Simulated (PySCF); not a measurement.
# NMR shielding calculation, with input and output: C3H12N2Si

C3H12N2Si, computed with GIAO PBE0/pcSseg-1 NMR shielding, non-relativistic, gas phase (PySCF 2.14.0).

The geometry comes from this level: GFN2-xTB. Figures and captions count atoms from 1; the log counts them from 0 in places.

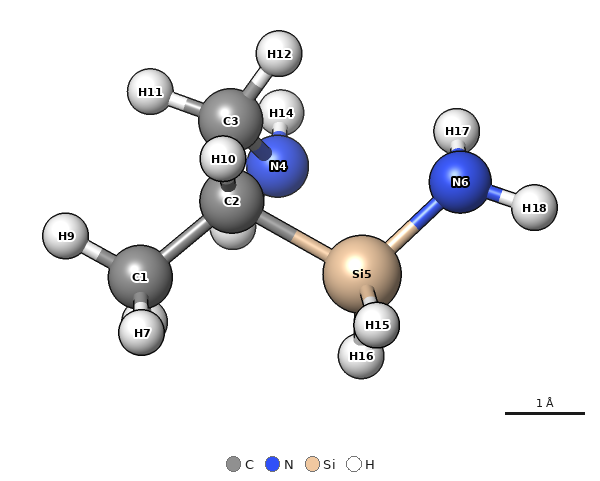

Fig. 1: The input geometry (ball-and-stick view, seen at a tilt; atoms are numbered from 1 in the order of the input). Bond lengths as drawn: C–C 1.52 Å, C–H 1.09 to 1.10 Å, C–N 1.46 Å, C–Si 1.91 Å, H–N 1.01 to 1.02 Å, H–Si 1.47 Å and N–Si 1.72 Å.

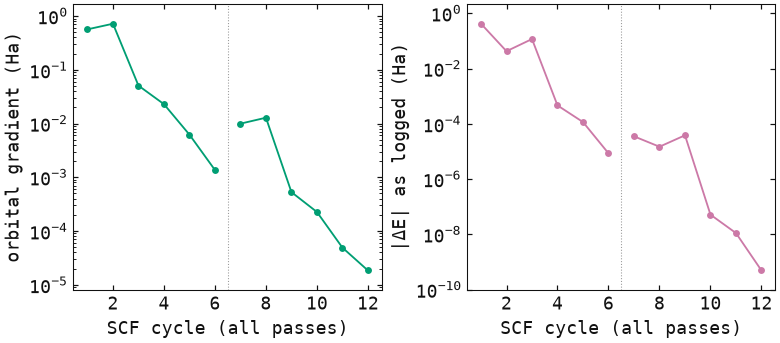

Fig. 2: Convergence of the self-consistent field: orbital gradient and size of the energy change against the SCF cycle. The dotted line marks the change from a coarse to the final integration grid. The first 6 cycles use a coarse grid, the final grid takes over at cycle 7, and the field converges after 12 cycles in all.

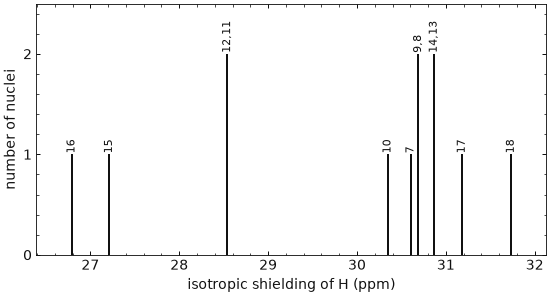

Fig. 3: Isotropic shieldings of the hydrogen nuclei in this fixed geometry, labelled by atom number; shielding grows to the right, so chemical shift grows to the left. The least shielded is H16 (26.8 ppm), the most shielded H18 (31.7 ppm).

The input that produced these results follows, with the program's output.

Input file
```
{"job": {"xc": "PBE0", "basis": "pcSseg-1", "kind": "nmr", "pop": false}, "charge": 0, "multiplicity": 1}
C     -0.857164    -1.362050    -1.179084
C     -0.242785    -0.811602     0.102874
C     -1.118673     0.272272     0.721976
N     -0.864593     1.541558     0.053455
Si     1.503732    -0.118430    -0.224475
N      2.023596     0.670320     1.216503
H     -0.230118    -2.150997    -1.587900
H     -0.946992    -0.585455    -1.936090
H     -1.849691    -1.775426    -0.994741
H     -0.181856    -1.635542     0.818672
H     -2.182140    -0.025835     0.689415
H     -0.843874     0.399573     1.772842
H     -1.151385     1.478927    -0.917429
H     -1.403503     2.288007     0.481355
H      2.438036    -1.239429    -0.395973
H      1.502903     0.681126    -1.459321
H      1.417382     1.389768     1.577938
H      2.978365     0.989532     1.248329
```

The first line tells a small driver script what to run in PySCF; the rest is the geometry in Å.

Launched with:
```bash
OMP_NUM_THREADS=1 python <driver script> task.json out
```

What the program printed
```
coarse grid: 14448 points
cycle   1  E = -520.0159109102  dE =  4.195e-01  |g| = 5.671e-01  |ddm| = 3.597e+00
cycle   2  E = -519.9734672604  dE =  4.244e-02  |g| = 7.213e-01  |ddm| = 1.158e+00
cycle   3  E = -520.0904803002  dE = -1.170e-01  |g| = 5.080e-02  |ddm| = 7.005e-01
cycle   4  E = -520.0909432610  dE = -4.630e-04  |g| = 2.294e-02  |ddm| = 6.543e-02
cycle   5  E = -520.0910590858  dE = -1.158e-04  |g| = 6.204e-03  |ddm| = 2.343e-02
cycle   6  E = -520.0910676378  dE = -8.552e-06  |g| = 1.364e-03  |ddm| = 6.567e-03
final grid: 132000 points
cycle   7  E = -520.1207706602  dE = -3.527e-05  |g| = 9.946e-03  |ddm| = 2.847e-02
cycle   8  E = -520.1207558409  dE =  1.482e-05  |g| = 1.284e-02  |ddm| = 1.941e-02
cycle   9  E = -520.1207942293  dE = -3.839e-05  |g| = 5.284e-04  |ddm| = 1.102e-02
cycle  10  E = -520.1207942808  dE = -5.152e-08  |g| = 2.256e-04  |ddm| = 6.204e-04
cycle  11  E = -520.1207942919  dE = -1.110e-08  |g| = 4.890e-05  |ddm| = 2.053e-04
cycle  12  E = -520.1207942924  dE = -4.914e-10  |g| = 1.838e-05  |ddm| = 6.222e-05
converged SCF energy = -520.1207942924

GIAO shielding tensors (ppm)
atom      isotropic    diamagn.    paramagn.     s11        s22        s33       span
  0 C      171.195     247.632     -76.437    153.118    171.494    188.975     35.856
  1 C      162.494     251.393     -88.899    149.345    164.426    173.711     24.366
  2 C      137.617     246.652    -109.035    121.588    139.532    151.730     30.143
  3 N      228.219     316.304     -88.085    201.597    238.986    244.074     42.477
  4 Si     380.807     879.704    -498.898    334.475    364.781    443.165    108.690
  5 N      261.493     316.579     -55.086    231.430    262.593    290.457     59.028
  6 H       30.602      29.797       0.805     25.519     28.653     37.635     12.116
  7 H       30.703      31.409      -0.707     26.397     29.812     35.898      9.501
  8 H       30.674      29.936       0.737     26.391     27.691     37.939     11.549
  9 H       30.344      32.705      -2.361     25.820     28.638     36.575     10.755
 10 H       28.557      31.183      -2.626     23.546     27.605     34.520     10.974
 11 H       28.522      32.145      -3.623     25.966     26.710     32.891      6.925
 12 H       30.871      33.010      -2.139     23.409     30.799     38.405     14.997
 13 H       30.858      30.973      -0.114     23.900     27.090     41.585     17.685
 14 H       27.210      29.757      -2.547     23.644     25.924     32.062      8.417
 15 H       26.789      30.323      -3.534     23.945     25.407     31.015      7.070
 16 H       31.180      32.357      -1.178     22.282     30.345     40.912     18.630
 17 H       31.732      28.993       2.739     23.903     27.105     44.188     20.286
```

Summary

| quantity | value |
| --- | --- |
| outcome | converged |
| total energy | −520.120794 hartree |
| HOMO | −6.93 eV |
| LUMO | 1.07 eV |
| dipole moment | 2.13 D |
| isotropic shielding, C | 137.6 to 171.2 ppm |
| isotropic shielding, N | 228.2 to 261.5 ppm |
| isotropic shielding, Si | 380.8 ppm |
| isotropic shielding, H | 26.8 to 31.7 ppm |
| hardware | 1 CPU thread, shared host |
| wall time | 17 s |
| peak memory | 0.83 GiB |

Hardware: one thread of Arm Neoverse V2. The machine was shared with other jobs.
